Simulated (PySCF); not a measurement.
## Spin–spin coupling calculation of ZnBH3F2

System: ZnBH3F2.
Method: B3LYP/pcJ-1 Zn:pcSseg-1 indirect spin-spin coupling, non-relativistic, gas phase (PySCF 2.14.0).

The geometry comes from this level: PBE0-D3(BJ)/def2-SVPD. Figures and captions count atoms from 1; the log counts them from 0 in places.

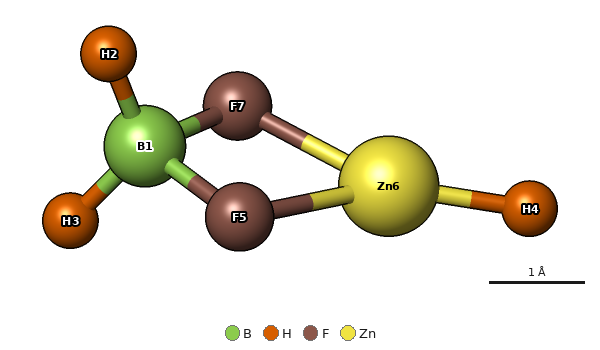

The structure (ball-and-stick view, seen at a tilt; atoms are numbered from 1 in the order of the input). Sticks mark near contacts. Bond lengths as drawn: B–F 1.51 to 1.52 Å, B–H 1.21 Å, F–Zn 1.97 to 1.98 Å and H–Zn 1.52 Å.

## Key numbers

```json
{"quantity": "outcome", "value": "converged"}
{"quantity": "total energy", "value": "−2005.690733 hartree"}
{"quantity": "HOMO", "value": "−8.30 eV"}
{"quantity": "LUMO", "value": "−0.96 eV"}
{"quantity": "dipole moment", "value": "2.47 D"}
{"quantity": "hardware", "value": "1 CPU thread, shared host"}
{"quantity": "wall time", "value": "18 s"}
{"quantity": "peak memory", "value": "0.83 GiB"}
```

## Input
```
{"job": {"kind": "j", "xc": "B3LYP", "basis": "pcJ-1"}, "charge": 0, "multiplicity": 1, "parts": [{"atoms": "0-3", "charge": 0, "multiplicity": 1}, {"atoms": "4-6", "charge": 0, "multiplicity": 1}]}
B      1.044094     0.696623     1.461697
H      0.652388    -0.051508     2.324861
H      1.055321     1.891424     1.638374
H      2.359398    -0.848861    -2.153797
F      0.312916     0.392574     0.168648
Zn     1.868400    -0.282390    -0.832854
F      2.409916     0.247156     0.992063
```

The first line tells a small driver script what to run in PySCF; the rest is the geometry in Å.

Launch command:
```bash
OMP_NUM_THREADS=1 python <driver script> task.json out
```

## The program's output
```
coarse grid: 30640 points
cycle   1  E = -2005.5593471302  dE = -2.767e-01  |g| = 1.178e+00  |ddm| = 2.264e+00
cycle   2  E = -2005.3013068164  dE =  2.580e-01  |g| = 2.159e+00  |ddm| = 1.382e+00
cycle   3  E = -2005.6901120278  dE = -3.888e-01  |g| = 5.828e-02  |ddm| = 8.307e-01
cycle   4  E = -2005.6905711148  dE = -4.591e-04  |g| = 3.231e-02  |ddm| = 6.898e-02
cycle   5  E = -2005.6906918360  dE = -1.207e-04  |g| = 1.270e-02  |ddm| = 1.994e-02
cycle   6  E = -2005.6907094327  dE = -1.760e-05  |g| = 1.120e-03  |ddm| = 7.375e-03
cycle   7  E = -2005.6907096790  dE = -2.463e-07  |g| = 2.255e-04  |ddm| = 1.057e-03
final grid: 63576 points
cycle   8  E = -2005.6907327161  dE = -1.556e-07  |g| = 2.010e-04  |ddm| = 7.206e-04
cycle   9  E = -2005.6907327152  dE =  8.949e-10  |g| = 2.626e-04  |ddm| = 2.275e-04
cycle  10  E = -2005.6907327224  dE = -7.276e-09  |g| = 6.004e-05  |ddm| = 1.059e-04
cycle  11  E = -2005.6907327228  dE = -3.733e-10  |g| = 1.361e-05  |ddm| = 3.469e-05
converged SCF energy = -2005.6907327228

Indirect spin-spin couplings (Hz)
  i      j    bonds     total        FC       PSO       DSO        SD
  0 B    1 H    1    153.701   153.397    -1.286     1.256     0.335
  0 B    2 H    1    153.604   153.300    -1.285     1.256     0.334
  0 B    3 H    3     -1.100    -0.593     0.896    -1.409     0.006
  0 B    4 F    1   -156.440  -157.291    -6.817     1.246     6.422
  0 B    6 F    1   -156.905  -157.194    -7.274     1.242     6.321
  1 H    2 H    2     10.458    10.185     1.399    -1.203     0.077
  1 H    3 H    4      0.859     1.823     1.879    -2.847     0.005
  1 H    4 F    2     69.288    70.446    -0.768     0.389    -0.780
  1 H    6 F    2     69.065    70.247    -0.780     0.373    -0.775
  2 H    3 H    4      0.859     1.823     1.878    -2.847     0.005
  2 H    4 F    2     69.481    70.649    -0.777     0.393    -0.784
  2 H    6 F    2     68.984    70.166    -0.779     0.373    -0.776
  3 H    4 F    2     73.532    76.706     2.095    -5.054    -0.215
  3 H    6 F    2     73.100    76.233     2.040    -4.958    -0.215
  4 F    6 F    2   -175.012   -60.851  -125.959     0.739    11.059

== part 1 alone, relaxed ==
coarse grid: 2952 points
cycle   1  E = -26.6061670850  dE = -2.527e-01  |g| = 9.710e-02  |ddm| = 1.273e+00
cycle   2  E = -26.6088231036  dE = -2.656e-03  |g| = 3.533e-02  |ddm| = 1.460e-01
cycle   3  E = -26.6092467896  dE = -4.237e-04  |g| = 1.328e-02  |ddm| = 4.532e-02
cycle   4  E = -26.6093052214  dE = -5.843e-05  |g| = 5.313e-04  |ddm| = 1.190e-02
cycle   5  E = -26.6093053024  dE = -8.102e-08  |g| = 9.183e-06  |ddm| = 5.563e-04
final grid: 27328 points
cycle   6  E = -26.6161379155  dE = -1.677e-05  |g| = 1.225e-03  |ddm| = 4.645e-03
cycle   7  E = -26.6161380805  dE = -1.650e-07  |g| = 4.648e-04  |ddm| = 1.132e-03
cycle   8  E = -26.6161381463  dE = -6.572e-08  |g| = 1.649e-04  |ddm| = 5.505e-04
cycle   9  E = -26.6161381550  dE = -8.756e-09  |g| = 2.636e-06  |ddm| = 1.433e-04
cycle  10  E = -26.6161381550  dE = -2.743e-12  |g| = 5.742e-07  |ddm| = 4.519e-06
converged SCF energy = -26.6161381550

Indirect spin-spin couplings (Hz)
  i      j    bonds     total        FC       PSO       DSO        SD
  0 B    1 H    1    141.578   142.694    -1.633    -0.064     0.581
  0 B    2 H    1    141.581   142.698    -1.633    -0.064     0.581
  0 B    3 H    1    141.580   142.696    -1.633    -0.064     0.581
  1 H    2 H    2      3.312     3.514     2.127    -2.494     0.165
  1 H    3 H    2      3.309     3.511     2.127    -2.494     0.165
  2 H    3 H    2      3.313     3.515     2.127    -2.494     0.165

== part 2 alone, relaxed ==
coarse grid: 18040 points
cycle   1  E = -1978.7544129786  dE = -2.490e-01  |g| = 1.443e+00  |ddm| = 1.959e+00
cycle   2  E = -1977.8370159005  dE =  9.174e-01  |g| = 3.166e+00  |ddm| = 2.321e+00
cycle   3  E = -1978.9929408705  dE = -1.156e+00  |g| = 1.037e-01  |ddm| = 1.675e+00
cycle   4  E = -1978.9916748496  dE =  1.266e-03  |g| = 1.567e-01  |ddm| = 1.127e-01
cycle   5  E = -1978.9941442018  dE = -2.469e-03  |g| = 1.067e-02  |ddm| = 5.322e-02
cycle   6  E = -1978.9941607216  dE = -1.652e-05  |g| = 1.019e-03  |ddm| = 6.286e-03
cycle   7  E = -1978.9941608139  dE = -9.238e-08  |g| = 1.054e-04  |ddm| = 6.669e-04
final grid: 36248 points
cycle   8  E = -1978.9941109361  dE = -1.062e-07  |g| = 2.882e-04  |ddm| = 5.246e-04
cycle   9  E = -1978.9941109190  dE =  1.708e-08  |g| = 5.663e-04  |ddm| = 2.993e-04
cycle  10  E = -1978.9941109441  dE = -2.507e-08  |g| = 2.970e-05  |ddm| = 1.872e-04
cycle  11  E = -1978.9941109441  dE = -6.048e-11  |g| = 1.378e-05  |ddm| = 1.603e-05
converged SCF energy = -1978.9941109441

Indirect spin-spin couplings (Hz)
  i      j    bonds     total        FC       PSO       DSO        SD
  0 F    2 F    2   -317.411   -71.112  -259.092    -5.727    18.520
```

Hardware: one thread of Arm Neoverse V2. The machine was shared with other jobs.
